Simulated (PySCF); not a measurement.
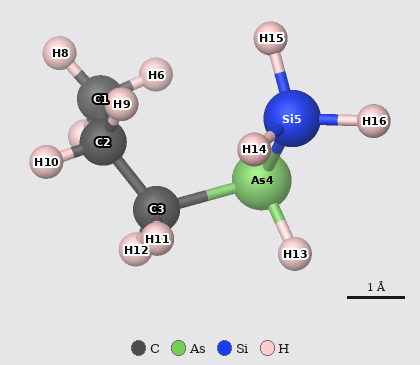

**Figure 1.** The input geometry (ball-and-stick view, seen at a tilt; atoms are numbered from 1 in the order of the input). Bond lengths as drawn: As–C 2.00 Å, As–H 1.51 Å, As–Si 2.32 Å, C–C 1.52 Å, C–H 1.09 to 1.10 Å and H–Si 1.47 Å.

## C3H11AsSi: NMR shielding calculation

The run: NMR shielding calculation of C3H11AsSi, SMILES CCC[AsH][SiH3]. Method and program: GIAO B97-D/pcSseg-1 NMR shielding, non-relativistic, gas phase (PySCF 2.14.0).

The geometry comes from this level: GFN2-xTB. It belongs to a series of runs on one base structure; here: B97-D/pcSseg-1; aux def2-universal-jkfit; conv 1e-06. Figures and captions count atoms from 1; the log counts them from 0 in places.

## Input
```
{"job": {"kind": "nmr", "xc": "B97-D", "basis": "pcSseg-1", "pop": true, "scf": {"aux": "def2-universal-jkfit", "conv": 1e-06}}, "charge": 0, "multiplicity": 1}
C     -2.113424     0.292008     0.318999
C     -1.007760    -0.437070     1.070395
C     -0.082434    -1.194654     0.125508
As     0.756088    -0.017975    -1.250424
Si     2.160414     1.151946     0.182907
H     -1.684729     1.057728    -0.332488
H     -2.676867    -0.406647    -0.297932
H     -2.799839     0.774781     1.011089
H     -0.424651     0.287108     1.648621
H     -1.456404    -1.139341     1.780539
H      0.700069    -1.697558     0.701786
H     -0.653406    -1.972466    -0.393196
H      1.831386    -1.022102    -1.587128
H      2.621353     0.365263     1.337712
H      1.467956     2.331889     0.725020
H      3.354646     1.636033    -0.517853
```

The first line tells a small driver script what to run in PySCF; the rest is the geometry in Å.

Launched with:
```bash
OMP_NUM_THREADS=1 python <driver script> task.json out
```

## Log
```
final grid: 117720 points
cycle   1  E = -2647.0111668892  dE = -7.760e-01  |g| = 7.395e-01  |ddm| = 3.536e+00
cycle   2  E = -2646.9035929939  dE =  1.076e-01  |g| = 8.610e-01  |ddm| = 1.214e+00
cycle   3  E = -2647.0659912725  dE = -1.624e-01  |g| = 2.563e-01  |ddm| = 1.013e+00
cycle   4  E = -2647.0838884642  dE = -1.790e-02  |g| = 7.261e-02  |ddm| = 3.352e-01
cycle   5  E = -2647.0852225510  dE = -1.334e-03  |g| = 2.062e-02  |ddm| = 8.219e-02
cycle   6  E = -2647.0853222233  dE = -9.967e-05  |g| = 3.512e-03  |ddm| = 1.829e-02
cycle   7  E = -2647.0853249380  dE = -2.715e-06  |g| = 1.132e-03  |ddm| = 5.533e-03
cycle   8  E = -2647.0853253323  dE = -3.944e-07  |g| = 3.048e-04  |ddm| = 1.943e-03
converged SCF energy = -2647.0853253323

GIAO shielding tensors (ppm)
atom      isotropic    diamagn.    paramagn.     s11        s22        s33       span
  0 C      163.619     247.788     -84.169    151.745    162.197    176.915     25.169
  1 C      153.823     248.215     -94.392    147.737    151.395    162.337     14.600
  2 C      150.931     249.222     -98.291    136.489    155.817    160.488     23.999
  3 As    1703.713    2879.374   -1175.661   1516.929   1633.250   1960.960    444.032
  4 Si     422.232     880.882    -458.650    373.385    422.226    471.086     97.702
  5 H       30.264      31.523      -1.259     24.596     32.671     33.524      8.928
  6 H       31.060      30.125       0.935     27.281     28.892     37.008      9.727
  7 H       30.589      28.768       1.821     26.382     27.621     37.764     11.382
  8 H       30.340      32.842      -2.502     25.741     30.631     34.649      8.907
  9 H       29.850      29.883      -0.033     24.535     28.074     36.940     12.405
 10 H       29.235      32.000      -2.765     23.157     28.688     35.859     12.702
 11 H       30.036      31.502      -1.467     24.730     28.455     36.921     12.191
 12 H       29.306      30.260      -0.954     22.150     24.946     40.823     18.673
 13 H       27.866      29.804      -1.937     24.352     25.604     33.643      9.290
 14 H       27.919      29.745      -1.825     24.285     26.104     33.368      9.083
 15 H       27.881      28.876      -0.995     24.321     25.103     34.218      9.897
```

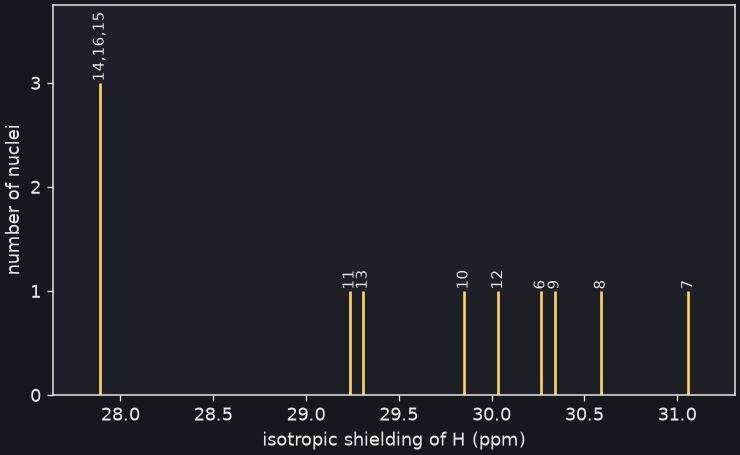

**Figure 2.** Isotropic shieldings of the hydrogen nuclei in this fixed geometry, labelled by atom number; shielding grows to the right, so chemical shift grows to the left. The least shielded is H14 (27.9 ppm), the most shielded H7 (31.1 ppm).

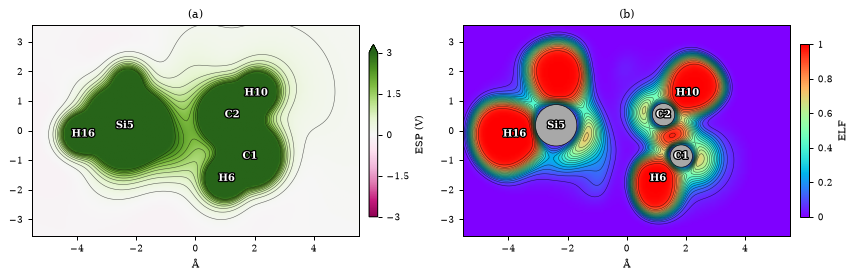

**Figure 3.** (a) molecular electrostatic potential; (b) ELF on the plane of atoms C2, C1 and H6. Grey discs, where drawn, cover atomic cores. Atoms in the plane: C, Si and H. Si–H (1.47 Å): the ELF climbs to about 1 towards the hydrogen. The potential has no marked negative region in this plane.

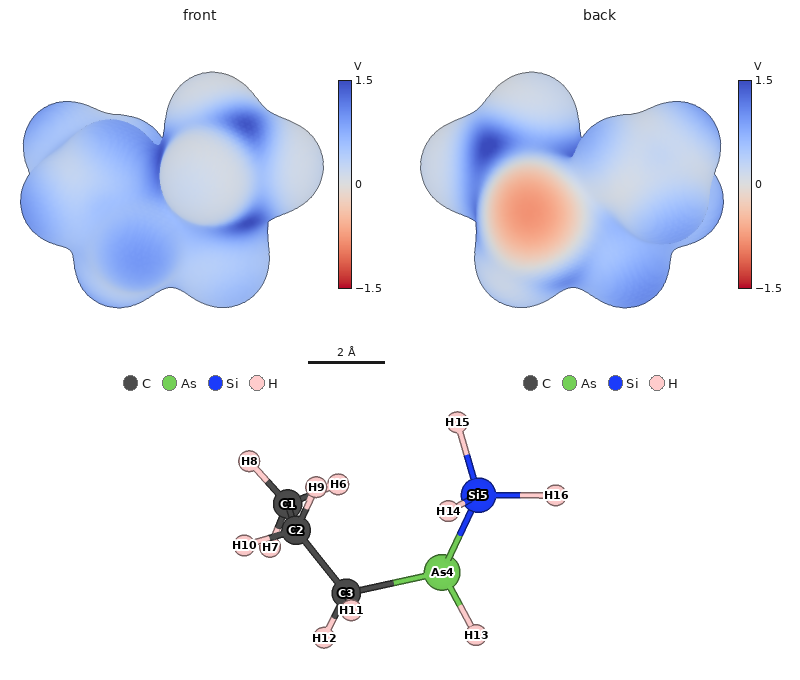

**Figure 4.** The molecular electrostatic potential painted on the density surface at 0.004 e/bohr³, seen at a tilt and from behind; red is negative and blue positive. The bare structure is drawn below in the same view. Its dipole moment is 1.19 D.

## Summary

| quantity | value |
| --- | --- |
| outcome | converged |
| total energy | −2647.085325 hartree |
| HOMO | −5.91 eV |
| LUMO | −0.59 eV |
| dipole moment | 1.19 D |
| isotropic shielding, C | 150.9 to 163.6 ppm |
| isotropic shielding, As | 1703.7 ppm |
| isotropic shielding, Si | 422.2 ppm |
| isotropic shielding, H | 27.9 to 31.1 ppm |
| hardware | 1 CPU thread, shared host |
| wall time | 29 s |
| peak memory | 0.64 GiB |

Settings chosen away from the usual ones: B97-D/pcSseg-1; aux def2-universal-jkfit; conv 1e-06. Spin–orbit coupling is left out, which matters for the heavy atoms.

Hardware: one thread of Arm Neoverse V2. The machine was shared with other jobs.
